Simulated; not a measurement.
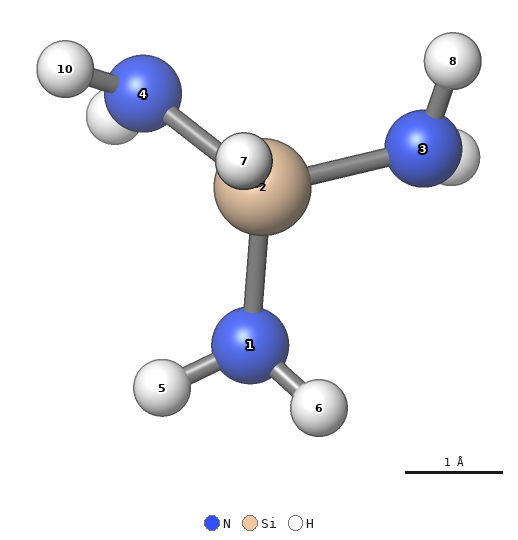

Fig. 1: The structure as given in the input (ball-and-stick view, seen on its broad side; atoms are numbered from 1 in the order of the input). Bond lengths as drawn: H–N 1.01 to 1.02 Å, H–Si 1.50 Å and N–Si 1.74 to 1.75 Å.

SiN3H7: nudged elastic band

SiN3H7, SMILES N[SiH](N)N, computed with RKS PBE0/cc-pVDZ.

One setting was made poor on purpose. It belongs to a series of runs on one base structure; here: band between the two ends. Figures and captions count atoms from 1; the log counts them from 0 in places.

### Input
```yaml
crystal:
  periodic: [false, false, false]
  atoms:
    - { symbol: "N", position_ang: [-1.259658, 0.945377, -0.087309] }
    - { symbol: Si, position_ang: [0.323372, 0.214329, 0.002596] }
    - { symbol: "N", position_ang: [0.400062, -0.336568, 1.655514] }
    - { symbol: "N", position_ang: [0.466197, -0.975682, -1.265766] }
    - { symbol: H, position_ang: [-1.53773, 1.32364, -0.98845] }
    - { symbol: H, position_ang: [-1.487438, 1.614593, 0.643741] }
    - { symbol: H, position_ang: [1.539254, 1.078845, -0.186022] }
    - { symbol: H, position_ang: [1.293615, -0.731266, 1.938972] }
    - { symbol: H, position_ang: [-0.339995, -0.975153, 1.939155] }
    - { symbol: H, position_ang: [1.031779, -0.733049, -2.072805] }
    - { symbol: H, position_ang: [-0.364158, -1.482067, -1.559125] }
basis:
  gaussian: { orbitals: cc-pVDZ }
hamiltonian:
  xc: pbe0
neb:
  order_check: false
  images: 3
  f_tol: 0.03
  max_iterations: 60
  initial_path: idpp
  climbing: true
  final_atoms:
    - { symbol: "N", position_ang: [-1.13563759, 1.21648324, 0.07591585] }
    - { symbol: Si, position_ang: [0.31372467, 0.2412058, 0.03015122] }
    - { symbol: "N", position_ang: [0.16604152, -0.77492813, 1.4345319] }
    - { symbol: "N", position_ang: [0.6706452, -0.8870588, -1.25577595] }
    - { symbol: H, position_ang: [-2.02674319, 0.72773502, 0.03587012] }
    - { symbol: H, position_ang: [-1.16378511, 2.01559473, -0.55139603] }
    - { symbol: H, position_ang: [1.42267342, 1.25256609, -0.06266546] }
    - { symbol: H, position_ang: [0.91498776, -1.44403647, 1.58657743] }
    - { symbol: H, position_ang: [-0.06145166, -0.30667787, 2.30673571] }
    - { symbol: H, position_ang: [0.98329209, -0.48660288, -2.13599965] }
    - { symbol: H, position_ang: [-0.01844711, -1.61128172, -1.44344414] }
```

Hardware: 2 threads of AMD EPYC (Zen 3), 16 GiB of memory available, shared host.

Command:
```bash
dft run input.yaml --threads 2 --pin off --max-ram 3072MiB --backend cpu --events-out ev --progress --plain --runs-dir out
```

### Log
```
Engine: dft, x86_64-unknown-linux-gnu
Functional definition: PBE0
  parameter a = 0.25
  parameter kappa = 0.804
  parameter beta = 0.06672455060314922
  exchange = (1 - a)*pbe_x(kappa = kappa, mu = beta*pi^2/3) + a*exact_x
  correlation = pbe_c(beta = beta)
1031 factors; integrals over basis functions are off by at most 2.8e-4 eV
mean field evaluation 1: about -12443.1608 eV, gradient 7.9e1 eV
mean field evaluation 2: about -12434.1330 eV, gradient 9.9e1 eV
mean field evaluation 4: about -12455.3156 eV, gradient 1.9e0 eV
mean field evaluation 8: about -12455.3543 eV, gradient 4.1e-2 eV
mean field -12455.35426941 eV, -457.7258268584 hartree, gradient 2.1e-5 eV, S^2 0.000000; 0 other end points of the search recorded, 0 dependent functions left out
the calculation of the forces begins
reference -12455.35429797 eV, -457.7258279081 hartree; 21, 21 occupied and 74, 74 virtual orbitals, 1031 factors
1031 factors; integrals over basis functions are off by at most 9.0e-4 eV
mean field evaluation 16: about -12443.1833 eV, gradient 7.9e1 eV
mean field -12455.39361869 eV, -457.7272729180 hartree, gradient 1.4e-5 eV, S^2 0.000000; 0 other end points of the search recorded, 0 dependent functions left out
[... from here on the field's lines of each further geometry are left out, up to the last ...]
NEB iter   1: max|band force component| = 5.979e-1 eV/Å  barrier→ = 0.1918 eV  barrier← = 0.2311 eV  Δτ_max = 0.1062 Å  (124 SCF iters)
NEB iter   2: max|band force component| = 3.624e-1 eV/Å  barrier→ = 0.1391 eV  barrier← = 0.1784 eV  CI = image 2  Δτ_max = 0.2000 Å  (84 SCF iters)
NEB iter   3: max|band force component| = 2.393e-1 eV/Å  barrier→ = 0.1052 eV  barrier← = 0.1445 eV  CI = image 2  Δτ_max = 0.0434 Å  (81 SCF iters)
NEB iter   4: max|band force component| = 9.922e-2 eV/Å  barrier→ = 0.0978 eV  barrier← = 0.1372 eV  CI = image 2  Δτ_max = 0.0635 Å  (84 SCF iters)
NEB iter   5: max|band force component| = 7.522e-2 eV/Å  barrier→ = 0.0945 eV  barrier← = 0.1338 eV  CI = image 2  Δτ_max = 0.0302 Å  (84 SCF iters)
NEB iter   6: max|band force component| = 6.753e-2 eV/Å  barrier→ = 0.0919 eV  barrier← = 0.1312 eV  CI = image 2  Δτ_max = 0.1237 Å  (78 SCF iters)
NEB iter   7: max|band force component| = 8.137e-2 eV/Å  barrier→ = 0.0830 eV  barrier← = 0.1223 eV  CI = image 2  Δτ_max = 0.0620 Å  (80 SCF iters)
NEB iter   8: max|band force component| = 9.241e-2 eV/Å  barrier→ = 0.0779 eV  barrier← = 0.1173 eV  CI = image 2  Δτ_max = 0.1235 Å  (85 SCF iters)
NEB iter   9: max|band force component| = 7.979e-2 eV/Å  barrier→ = 0.0692 eV  barrier← = 0.1086 eV  CI = image 2  Δτ_max = 0.1214 Å  (82 SCF iters)
NEB iter  10: max|band force component| = 8.700e-2 eV/Å  barrier→ = 0.0640 eV  barrier← = 0.1033 eV  CI = image 2  Δτ_max = 0.0493 Å  (81 SCF iters)
NEB iter  11: max|band force component| = 6.138e-2 eV/Å  barrier→ = 0.0629 eV  barrier← = 0.1023 eV  CI = image 2  Δτ_max = 0.0309 Å  (83 SCF iters)
NEB iter  12: max|band force component| = 2.934e-2 eV/Å  barrier→ = 0.0634 eV  barrier← = 0.1028 eV  CI = image 2  Δτ_max = 0.0608 Å  (83 SCF iters)
NEB iter  13: max|band force component| = 2.402e-1 eV/Å  barrier→ = 0.0617 eV  barrier← = 0.1010 eV  CI = image 2  Δτ_max = 0.0305 Å  (27 SCF iters)
NEB iter  14: max|band force component| = 5.384e-2 eV/Å  barrier→ = 0.0616 eV  barrier← = 0.1010 eV  CI = image 2  Δτ_max = 0.0609 Å  (82 SCF iters)
NEB iter  15: max|band force component| = 4.084e-2 eV/Å  barrier→ = 0.0624 eV  barrier← = 0.1018 eV  CI = image 2  Δτ_max = 0.0610 Å  (82 SCF iters)
NEB iter  16: max|band force component| = 7.216e-2 eV/Å  barrier→ = 0.0637 eV  barrier← = 0.1031 eV  CI = image 2  Δτ_max = 0.0305 Å  (81 SCF iters)
NEB iter  17: max|band force component| = 3.755e-2 eV/Å  barrier→ = 0.0643 eV  barrier← = 0.1037 eV  CI = image 2  Δτ_max = 0.0610 Å  (82 SCF iters)
NEB iter  18: max|band force component| = 3.229e-2 eV/Å  barrier→ = 0.0653 eV  barrier← = 0.1047 eV  CI = image 2  Δτ_max = 0.0610 Å  (82 SCF iters)
the calculation of the forces begins
reference -12455.33183567 eV, -457.7250024338 hartree; 21, 21 occupied and 74, 74 virtual orbitals, 1031 factors
1031 factors; integrals over basis functions are off by at most 3.3e-4 eV
mean field evaluation 480: about -12455.2552 eV, gradient 7.5e-1 eV
mean field -12455.28831096 eV, -457.7234029302 hartree, gradient 1.2e-5 eV, S^2 0.000000; 1 other end points of the search recorded, 0 dependent functions left out
the calculation of the forces begins
reference -12455.28833968 eV, -457.7234039856 hartree; 21, 21 occupied and 74, 74 virtual orbitals, 1031 factors
NEB iter  19: max|band force component| = 2.391e-2 eV/Å  barrier→ = 0.0660 eV  barrier← = 0.1053 eV  CI = image 2  Δτ_max = 0.0000 Å  (161 SCF iters)
```

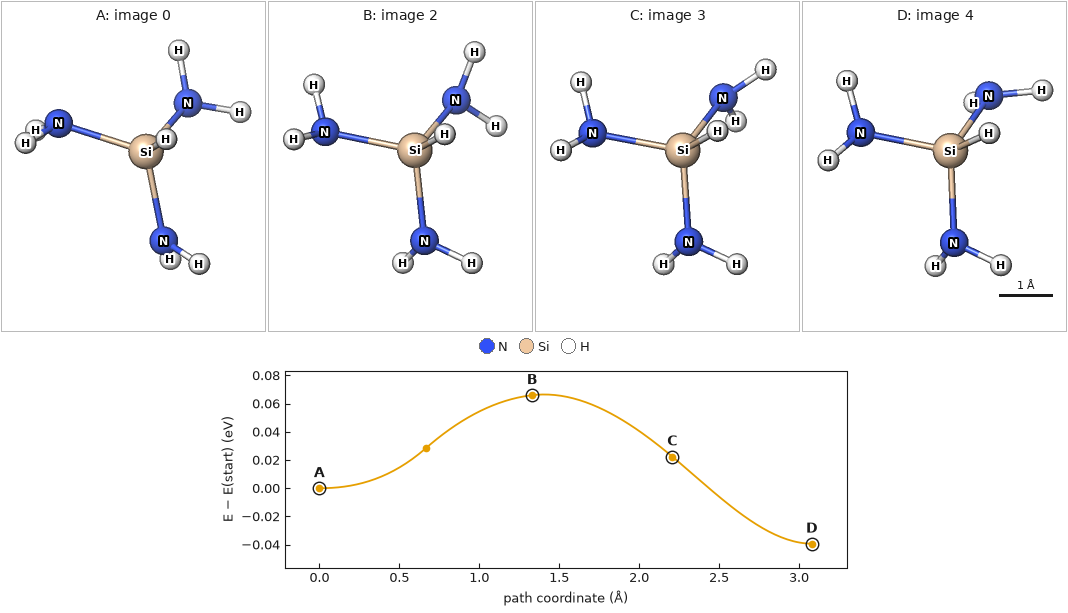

Fig. 2: Images of the last band (counted from 0; ball-and-stick, seen at a tilt) above the energy along the path; the line is a cubic interpolation that uses the forces. The highest image is number 2, 0.066 eV above the start and 0.105 eV above the end (the climbing image); the end lies 0.039 eV below the start. The path is 3.08 Å long. The band converged in 19 iterations.

```
Total energy: -12455.28833968 eV, -457.7234039856 hartree
Atom 0 at    -1.271136     0.960690     0.040421 Å, force     0.003647    -0.011484    -0.006070 eV/Å
Atom 1 at     0.306996     0.185652     0.081503 Å, force     0.001438     0.020043     0.001528 eV/Å
Atom 2 at     0.188826    -1.017999     1.334703 Å, force     0.003783     0.024144     0.004227 eV/Å
Atom 3 at     0.726584    -0.647604    -1.383598 Å, force    -0.010529    -0.013742     0.005383 eV/Å
Atom 4 at    -1.599930     1.165123    -0.900430 Å, force    -0.002674     0.003238     0.003242 eV/Å
Atom 5 at    -1.364796     1.810263     0.593452 Å, force    -0.001613    -0.004388    -0.001775 eV/Å
Atom 6 at     1.411789     1.191686     0.285428 Å, force     0.007312    -0.008884     0.003759 eV/Å
Atom 7 at     1.049067    -1.333845     1.772998 Å, force     0.001654    -0.004310    -0.002628 eV/Å
Atom 8 at    -0.511067    -0.828029     2.046425 Å, force    -0.003339    -0.008967    -0.006211 eV/Å
Atom 9 at     0.985269    -0.106100    -2.202414 Å, force    -0.000557     0.005341     0.004346 eV/Å
Atom 10 at     0.143696    -1.436838    -1.647986 Å, force     0.000878    -0.000991    -0.005800 eV/Å
Dipole moment:    -0.099368     0.208027    -0.077772 e Å
this run last wrote the band of iteration 19 to [file]; this run last wrote the band within `neb.f_tol` of iteration 12 to [file]
```

### The last band as extended XYZ (Å, eV, eV/Å)
```
11
Properties=species:S:1:pos:R:3:forces:R:3 image=0 energy=-12455.35427
N    -1.2597    0.9454   -0.0873    0.0004   0.0032  -0.0006
Si    0.3234    0.2143    0.0026    0.0036  -0.0020   0.0016
N     0.4001   -0.3366    1.6555   -0.0029  -0.0007  -0.0026
N     0.4662   -0.9757   -1.2658   -0.0056   0.0077   0.0052
H    -1.5377    1.3236   -0.9885    0.0009  -0.0018   0.0037
H    -1.4874    1.6146    0.6437    0.0005  -0.0034  -0.0037
H     1.5393    1.0788   -0.1860    0.0002   0.0002  -0.0013
H     1.2936   -0.7313    1.9390   -0.0001   0.0001  -0.0004
H    -0.3400   -0.9752    1.9392    0.0004   0.0003   0.0017
H     1.0318   -0.7330   -2.0728    0.0019  -0.0007  -0.0022
H    -0.3642   -1.4821   -1.5591    0.0006  -0.0028  -0.0013
11
Properties=species:S:1:pos:R:3:forces:R:3 image=1 energy=-12455.32590
N    -1.2624    0.9529   -0.0198    0.0056  -0.0151  -0.0044
Si    0.3349    0.2308    0.0517    0.0277   0.0313  -0.0093
N     0.3599   -0.5470    1.6037    0.0056   0.0669   0.0193
N     0.6247   -0.8208   -1.3110   -0.0210  -0.0238   0.0108
H    -1.5615    1.2164   -0.9554    0.0152   0.0228  -0.0036
H    -1.4245    1.7437    0.6004   -0.0180  -0.0264   0.0232
H     1.4882    1.1918   -0.0090    0.0136   0.0034  -0.0095
H     1.1433   -1.1483    1.8380    0.0039   0.0122  -0.0008
H    -0.5128   -0.9577    1.9195   -0.0160  -0.0597  -0.0357
H     0.9385   -0.3810   -2.1724    0.0104  -0.0136   0.0160
H    -0.0630   -1.5378   -1.5255   -0.0269   0.0020  -0.0059
11
Properties=species:S:1:pos:R:3:forces:R:3 image=2 energy=-12455.28831
N    -1.2711    0.9607    0.0404    0.0036  -0.0115  -0.0061
Si    0.3070    0.1857    0.0815    0.0014   0.0200   0.0015
N     0.1888   -1.0180    1.3347    0.0038   0.0241   0.0042
N     0.7266   -0.6476   -1.3836   -0.0105  -0.0137   0.0054
H    -1.5999    1.1651   -0.9004   -0.0027   0.0032   0.0032
H    -1.3648    1.8103    0.5935   -0.0016  -0.0044  -0.0018
H     1.4118    1.1917    0.2854    0.0073  -0.0089   0.0038
H     1.0491   -1.3338    1.7730    0.0017  -0.0043  -0.0026
H    -0.5111   -0.8280    2.0464   -0.0033  -0.0090  -0.0062
H     0.9853   -0.1061   -2.2024   -0.0006   0.0053   0.0043
H     0.1437   -1.4368   -1.6480    0.0009  -0.0010  -0.0058
11
Properties=species:S:1:pos:R:3:forces:R:3 image=3 energy=-12455.33181
N    -1.2345    1.0643    0.1453    0.0010   0.0031   0.0095
Si    0.2901    0.1986    0.1412    0.0095   0.0201   0.0073
N     0.0513   -1.1654    1.1980   -0.0075  -0.0030  -0.0148
N     0.8676   -0.5079   -1.3438   -0.0011  -0.0078   0.0117
H    -1.8666    0.8833   -0.6297   -0.0416  -0.0410   0.0322
H    -1.1657    2.0685    0.2800    0.0281   0.0370  -0.0508
H     1.3269    1.2121    0.5456   -0.0042   0.0049   0.0157
H     0.8775   -1.6785    1.4925   -0.0090  -0.0242  -0.0265
H    -0.5347   -0.9693    2.0049    0.0101   0.0038   0.0049
H     1.1336    0.1178   -2.0988    0.0034   0.0068   0.0105
H     0.3198   -1.2803   -1.7146    0.0113   0.0003   0.0003
11
Properties=species:S:1:pos:R:3:forces:R:3 image=4 energy=-12455.39362
N    -1.1220    1.2133    0.2123   -0.0005   0.0007  -0.0006
Si    0.3056    0.2074    0.1476    0.0008  -0.0007   0.0018
N    -0.0957   -1.1368    1.1765    0.0000   0.0005  -0.0002
N     0.8765   -0.5548   -1.3177   -0.0001   0.0002  -0.0011
H    -1.9954    0.8027   -0.1088    0.0001  -0.0008   0.0003
H    -1.0329    2.1511   -0.1692    0.0001   0.0002  -0.0004
H     1.4207    1.1444    0.5218    0.0000  -0.0004  -0.0001
H     0.6097   -1.8623    1.2646    0.0001   0.0000  -0.0002
H    -0.4706   -0.9064    2.0920   -0.0002   0.0000  -0.0002
H     1.3429    0.0481   -1.9899    0.0001   0.0004   0.0002
H     0.2264   -1.1637   -1.8087   -0.0004  -0.0002   0.0005
```

### Results in brief

```tsv
quantity	value
outcome	converged
highest image above the start	0.066 eV
highest image above the end	0.105 eV
wall time	88 s (CPU time 2.8 min)
peak memory	0.23 GiB
```

A deliberately poor setting: few images. Whether the highest image is a saddle point, and of what order, was not checked.
